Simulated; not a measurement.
# Single-point calculation, with input and output: IrOs$_{2}$

- system: IrOs$_{2}$ (slab, 3 atoms in the cell)
- method: DFT, LDA, plane waves, PAW, Ueff = 5 eV on Os d, no spin polarisation

Figures and captions count atoms from 1; the log counts them from 0 in places.

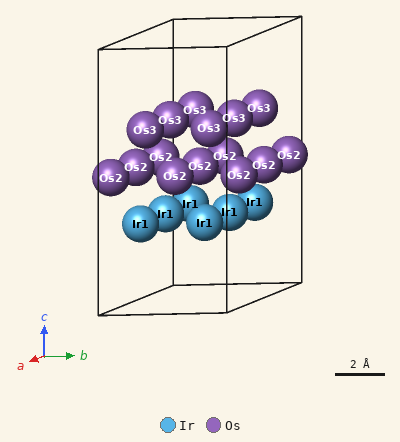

The input geometry (spheres-only view of the 3 × 2 repeat of the cell, with the vacuum cut short, seen slightly off an axis; atoms are numbered from 1 in the order of the input). An atom can appear more than once, as a periodic image.

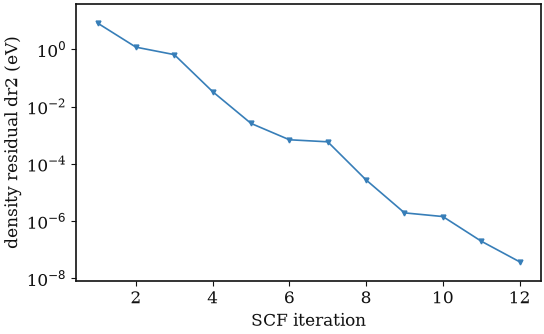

Convergence of the self-consistent field: density residual dr2 against the SCF iteration. The residual falls at every step.

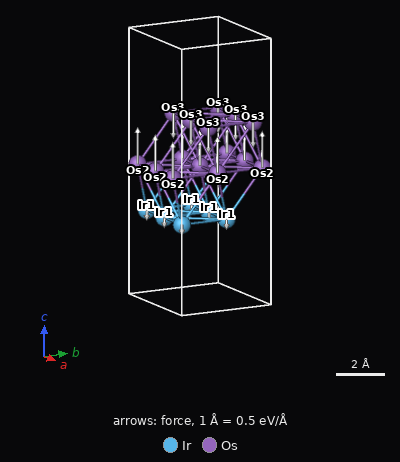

Forces on the atoms as white arrows (ball-and-stick view of the 3 × 2 repeat of the cell, with the vacuum cut short, seen slightly off an axis; atoms are numbered from 1 in the order of the input). The largest act on Os2 (0.79 eV/Å); Os3 (0.56 eV/Å). The geometry is not a stationary point of this energy.

The input and output of the run follow.

Input:
```yaml
crystal:
  lattice:
    - [2.6891484158, 0.0, 0.0]
    - [-1.3445742079, 2.3288708427, 0.0]
    - [0.0, 0.0, 20.3914]
  atoms:
    - { symbol: Ir, position: [0.1666666667, 0.3333333333, 0.3960381901] }
    - { symbol: Os, position: [0.5, 1.0, 0.4999999936] }
    - { symbol: Os, position: [0.8333333333, 0.6666666667, 0.603961816] }
kpoints:
  mp_grid: { grid: [17, 17, 1] }
scf:
  occupations: { method: fermi_dirac, width: 0.08 }
  eigensolver: { kind: davidson }
hamiltonian:
  xc: lda
  pseudopotentials: { kind: paw }
  hubbard: { sites: [{ species: Os, l: d, u_eff: 5.0 }], double_counting: fll }
output:
  forces: true
  stress: true
  eigenvalues: true
efield:
  axis: 3
  amplitude: 0
  dipole_correction: true
```

Command:
```bash
dft run input.yaml --threads 1 --pin off --max-ram 3584MiB --backend cpu --events-out ev --progress --plain --runs-dir out
```

Output:
```
Ir: projections on atomic orbitals take those of the free atom [Kr 4d10 4f14] 5s2 5p6 5d7 6s2, of charge +0.00 (hamiltonian.pseudopotentials.projection_atoms); the dataset's partial waves leave at most 8.4e-5 of an orbital's norm unspanned inside its sphere
Os: projections on atomic orbitals take those of the free atom [Kr 4d10 4f14] 5s2 5p6 5d6 6s2, of charge +0.00 (hamiltonian.pseudopotentials.projection_atoms); the dataset's partial waves leave at most 7.8e-5 of an orbital's norm unspanned inside its sphere
Engine: dft, aarch64-unknown-linux-gnu
Pseudopotentials: kind: paw
Pseudopotential: Ir, paw, valence charge 17, recommended cutoff 420 eV (normal), Ir.paw
Pseudopotential: Os, paw, valence charge 16, recommended cutoff 420 eV (normal), Os.paw
Functional definition: SPW92
  exchange = slater_x
  correlation = pw_c
davidson cushion auto → off  (block headroom 5 ≥ Hubbard manifold empty extent 4; pin scf.eigensolver.cushion to override)
Crystal: 3 atoms, lattice volume = 127.705 Å³
Basis set: ecut = 420 eV, 2511 PW (Γ)
Bands: 30, of which v1, the nominal top of the filled ones, is band 25 counted from 1 (24 counted from 0)
Symmetry: 6 space group operations
Space group: P3m1 (ITA 156), of the structure as read, at distance tolerance 5.0e-5 Å
k-points: 33 of 289 (time reversal used)
Non-local potential: Ir, projectors of the file, l = 0: 3, l = 1: 2, l = 2: 2, l = 3: 1
Non-local potential: Os, projectors of the file, l = 0: 3, l = 1: 2, l = 2: 2, l = 3: 1
PAW form: soft (Blöchl's): semilocal exchange-correlation on the pseudo side does not see the compensation charge
PAW frozen core: Ir, regenerated for the run's functional, and the local potential with it (the file was generated under x = pbe(κ = 0.804, μ = 0.2195149727645171), c = pbe(β = 0.06672455060314922))
PAW frozen core: Os, regenerated for the run's functional, and the local potential with it (the file was generated under x = pbe(κ = 0.804, μ = 0.2195149727645171), c = pbe(β = 0.06672455060314922))
PAW one-centre angular grid: Ir, 590 points (default); XC on 64 Gauss nodes
PAW one-centre angular grid: Os, 590 points (default); XC on 64 Gauss nodes
Initial density: superposition of atomic densities (neutral atoms: chi_scale 0, normalization atom)
Initial wavefunctions: pseudopotential atomic-orbital guess
Functional: x = slater, c = lda
iter 1 solved again at ethr=1.70e-2 eV; its pass at ethr=1.00e-1 eV (dr2=8.33e0 eV) is discarded
SCF iter   1: F=—  HF=-33887.826120 eV  |F-HF|=—  |Δ(HF+E_count)|=         —  Δρ=3.55e-2  dr2=8.33e0  ethr=1.70e-2  p=0.000 e·Å  D=3.26e-7 V/Å  ΔV_dip=-0.00 eV  dr2_dipole=1.22e0  V_vac-E_F(+/−)=7.35/7.35 eV  ⟨swp⟩=2.1  Hψ=4659  notcnv=0
efield: sawtooth ramp at fractional position 0.9500 (placed from the atoms, in the widest stretch of the axis that holds none; the zero of the levels goes with the place), width 0.1000; the density the first Hamiltonian is built on has a dipole p = 0.000 e·Å; the dipole correction subtracts the counter field D = 3.26e-7 V/Å, which shifts the + side's vacuum level by -0.00 eV against the − side's; the planar-averaged density in the ramp window peaks in size at 6.3e-6 e/Å³
preconditioner: auto → LDOS  [metal: Δε(μ)=0.094 eV  Ē_g=6.416 eV  σ=0.080 eV  W_gap=0.29  n_scr=14 (ndim 8)  ℏωp=16.4 eV  f_vac=0.599  D(μ)=2.11/eV (n_scr^D=10)  β→1.0]
SCF iter   2: F=—  HF=-33887.476049 eV  |F-HF|=—  |Δ(HF+E_count)|=   3.50e-1  Δρ=1.23e-2  dr2=1.20e0  ethr=1.70e-2  p=-0.007 e·Å  D=-1.02e-2 V/Å  ΔV_dip=0.21 eV  dr2_dipole=2.30e-1  V_vac-E_F(+/−)=6.20/5.99 eV  ⟨swp⟩=3.2  Hψ=2050  notcnv=0  defer=1
SCF iter   3: F=—  HF=-33887.450867 eV  |F-HF|=—  |Δ(HF+E_count)|=   2.52e-2  Δρ=7.92e-3  dr2=6.58e-1  ethr=2.46e-3  p=-0.009 e·Å  D=-1.22e-2 V/Å  ΔV_dip=0.25 eV  dr2_dipole=2.09e-1  V_vac-E_F(+/−)=5.63/5.38 eV  ⟨swp⟩=4.0  Hψ=2155  notcnv=0  defer=4
iter 4 solved again at ethr=6.90e-5 eV; its pass at ethr=1.34e-3 eV (dr2=3.38e-2 eV) is discarded
SCF iter   4: F=—  HF=-33887.443662 eV  |F-HF|=—  |Δ(HF+E_count)|=   7.20e-3  Δρ=2.27e-3  dr2=3.35e-2  ethr=6.90e-5  p=-0.005 e·Å  D=-6.61e-3 V/Å  ΔV_dip=0.13 eV  dr2_dipole=8.28e-3  V_vac-E_F(+/−)=5.56/5.43 eV  ⟨swp⟩=2.2  Hψ=3803  notcnv=0
SCF iter   5: F=—  HF=-33887.445124 eV  |F-HF|=—  |Δ(HF+E_count)|=   1.46e-3  Δρ=1.07e-3  dr2=2.60e-3  ethr=6.84e-5  p=-0.004 e·Å  D=-5.75e-3 V/Å  ΔV_dip=0.12 eV  dr2_dipole=8.45e-5  V_vac-E_F(+/−)=5.61/5.50 eV  ⟨swp⟩=2.0  Hψ=1846  notcnv=0
SCF iter   6: F=—  HF=-33887.445111 eV  |F-HF|=—  |Δ(HF+E_count)|=   1.33e-5  Δρ=4.71e-4  dr2=6.98e-4  ethr=5.31e-6  p=-0.005 e·Å  D=-6.39e-3 V/Å  ΔV_dip=0.13 eV  dr2_dipole=1.20e-4  V_vac-E_F(+/−)=5.65/5.52 eV  ⟨swp⟩=3.5  Hψ=1978  notcnv=0  defer=1
SCF iter   7: F=—  HF=-33887.445171 eV  |F-HF|=—  |Δ(HF+E_count)|=   5.95e-5  Δρ=3.07e-4  dr2=5.92e-4  ethr=1.42e-6  p=-0.005 e·Å  D=-6.49e-3 V/Å  ΔV_dip=0.13 eV  dr2_dipole=1.08e-4  V_vac-E_F(+/−)=5.65/5.52 eV  ⟨swp⟩=2.2  Hψ=1854  notcnv=0
SCF iter   8: F=—  HF=-33887.445163 eV  |F-HF|=—  |Δ(HF+E_count)|=   7.88e-6  Δρ=1.08e-4  dr2=2.75e-5  ethr=1.21e-6  p=-0.005 e·Å  D=-6.48e-3 V/Å  ΔV_dip=0.13 eV  dr2_dipole=3.33e-7  V_vac-E_F(+/−)=5.65/5.52 eV  ⟨swp⟩=2.1  Hψ=1847  notcnv=0
SCF iter   9: F=—  HF=-33887.445166 eV  |F-HF|=—  |Δ(HF+E_count)|=   3.77e-6  Δρ=3.23e-5  dr2=1.95e-6  ethr=5.62e-8  p=-0.005 e·Å  D=-6.51e-3 V/Å  ΔV_dip=0.13 eV  dr2_dipole=2.86e-7  V_vac-E_F(+/−)=5.65/5.52 eV  ⟨swp⟩=2.6  Hψ=1876  notcnv=0
SCF iter  10: F=—  HF=-33887.445167 eV  |F-HF|=—  |Δ(HF+E_count)|=   8.98e-7  Δρ=1.73e-5  dr2=1.45e-6  ethr=3.98e-9  p=-0.005 e·Å  D=-6.51e-3 V/Å  ΔV_dip=0.13 eV  dr2_dipole=4.05e-7  V_vac-E_F(+/−)=5.65/5.52 eV  ⟨swp⟩=3.2  Hψ=2055  notcnv=0
SCF iter  11: F=—  HF=-33887.445167 eV  |F-HF|=—  |Δ(HF+E_count)|=   4.42e-8  Δρ=5.99e-6  dr2=2.00e-7  ethr=2.96e-9  p=-0.005 e·Å  D=-6.50e-3 V/Å  ΔV_dip=0.13 eV  dr2_dipole=5.94e-8  V_vac-E_F(+/−)=5.65/5.52 eV  ⟨swp⟩=2.0  Hψ=1845  notcnv=0
SCF iter  12: F=-33887.445167 eV  HF=-33887.445167 eV  |F-HF|=4.04e-8  |Δ(HF+E_count)|=   5.24e-8  Δρ=2.45e-6  dr2=3.81e-8  ethr=4.09e-10  p=-0.005 e·Å  D=-6.50e-3 V/Å  ΔV_dip=0.13 eV  dr2_dipole=8.57e-9  V_vac-E_F(+/−)=5.65/5.52 eV  ⟨swp⟩=2.2  Hψ=1854  notcnv=0
SCF 1 converged in 12 iterations: F = -33887.445167 eV  dr2 = 3.81e-8
  Residual-converged pass: ⟨swp⟩=3.5  Hψ=1916  notcnv=0  max |occ|·‖R‖ = 6.6e-6 eV (tolerance 6.7e-6 eV)  dr2=3.64e-8  dr2_onsite=1.36e-9  max |Δocc| = 8.8e-10
  greatest PAW one-centre occupation: 1.000 electrons in one spin orbital (limit 2), on the Ir atom at site 0 (counted from 0), in its partial waves of l = 0
SCF converged after 12 iterations
Free energy (F): -33887.445167 eV
Harris-Foulkes:  -33887.445167 eV  (|F-HF|=4.04e-8)
Internal energy: -33887.398396 eV  (E = F + TS)
E sigma→0 (E₀):  -33887.421782 eV
Entropy (-TS):   -0.046771 eV (-15.590 meV/atom)
Fermi energy:    4.552456 eV
Dipole field:    D = -0.006345 V/Å  (p = -0.004478 e·Å, saw-weighted, corrected)
Work function:   Φ+ = 5.6523 eV   Φ− = 5.5229 eV
Levels:          The Fermi level and band energies are counted from a zero that moves with the ramp; work functions are not
--- Per-component energies (eV) ---
  E_band       = -1234.712641
  E_kinetic    = 1751.837711
  E_local      = -59854.592190  (includes V_loc(G=0)·N_el)
  E_nonlocal   = 91.473229
  E_hartree    = 29163.804912
  E_xc         = -795.261599
  E_vxc        = -865.921299  (∫ρ·V_xc dr)
  E_hubbard    = 10.408782  (on-site DFT+U / exact-exchange correction)
  E_vhub       = -14.093884  (the Hubbard potential's part of the band-sum identity)
  E_paw        = -26449.455621  (= ΣΔE_a)
  E_vpaw       = -671.004480  (= ΣTr[D̂ρ^β])
  E_aug_tail   = -0.000111  (compensation charges beyond the density's cutoff)
  E_efield     = 0.000014  (sawtooth field / dipole correction)
  E_vefield    = -0.013420  (∫n·V_field dr)
  E_ewald      = 22193.249406
  E_core_change = 1.137070  (= ΣΔE_core)
  E_smearing   = -0.046771  (= −TS)
  E_closure    = -0.000000  (closes the sum)
  Σ components = -33887.445167   (vs F -33887.445167, Δ=0.00e0)
--- Forces (eV/Å), atoms counted from 1 ---
  atom   1  Ir     0.00000000    -0.00000000    -0.23242784
  atom   2  Os     0.00000000     0.00000000     0.78887161
  atom   3  Os     0.00000000    -0.00000000    -0.55649724
  max |Σ_I F_I| component: 5.35e-5 eV/Å
--- Stress (GPa, compression-positive) ---
       -4.848661      -0.000000       0.000000
        0.000000      -4.848661      -0.000000
        0.000000      -0.000000      -0.861511
  P = ⅓ Tr σ = -3.5196 GPa (-35.196 kbar)
--- Band table (eV; the first three rows and the last of 33) ---
  k-point 0: bands = ["-87.9916", "-81.3218", "-80.6998", "-44.7845", "-44.4722", "-44.4722", "-41.0127", "-40.2554", "-40.2554", "-40.0417", "-39.6240", "-39.6240", "-5.3067", "-3.6147", "-3.1040", "0.8689", "0.8689", "0.9751", "1.3034", "1.3034", "1.4660", "1.9734", "1.9734", "3.5046", "3.9822", "3.9822", "4.6182", "4.6182", "5.2459", "6.3593"]
  k-point 1: bands = ["-87.9900", "-81.3191", "-80.6971", "-44.7812", "-44.4956", "-44.4778", "-41.0070", "-40.2921", "-40.2632", "-40.0367", "-39.6543", "-39.6312", "-5.1622", "-3.4716", "-2.9595", "0.7023", "0.8971", "0.9892", "1.0735", "1.3939", "1.6411", "1.9269", "2.0844", "3.1226", "3.8918", "3.9535", "4.5729", "4.6492", "5.0594", "6.3756"]
  k-point 2: bands = ["-87.9853", "-81.3113", "-80.6897", "-44.7717", "-44.5622", "-44.4936", "-40.9906", "-40.3907", "-40.2853", "-40.0283", "-39.7397", "-39.6515", "-4.7519", "-3.0725", "-2.5611", "0.3208", "0.5029", "0.9042", "1.3406", "1.6356", "1.6664", "1.8859", "2.4009", "2.5928", "3.5165", "3.7331", "4.1912", "4.6885", "5.7730", "6.4177"]
  k-point 32: bands = ["-87.9354", "-81.2364", "-80.6176", "-44.9830", "-44.8998", "-44.6714", "-40.9764", "-40.8616", "-40.8230", "-40.2588", "-40.1527", "-40.0042", "-1.7271", "-1.4764", "-1.2673", "-0.6779", "-0.0575", "0.7779", "1.2693", "1.5331", "1.6229", "2.0100", "3.4020", "3.8657", "5.0966", "5.8079", "6.1005", "10.9025", "11.3899", "12.0779"]
Occupation matrices written to [file]
```

Results in brief:

| quantity | value |
| --- | --- |
| outcome | converged |
| electrons treated | 49 |
| free energy | −33887.4452 eV |
| Fermi energy | 4.552 eV |
| largest force (length of the vector) | 0.789 eV/Å |
| hardware | 1 thread of Arm Neoverse V1, 24 GiB of memory available, shared host |
| wall time | 26 s |
| peak memory | 0.42 GiB |

Settings chosen away from the usual ones: hamiltonian.hubbard = {"sites": [{"species": "Os", "l": "d", "u_eff": 5.0}], "double_counting": "fll"}, scf.eigensolver.kind = "davidson". Spin–orbit coupling is left out, which matters for Ir and Os.
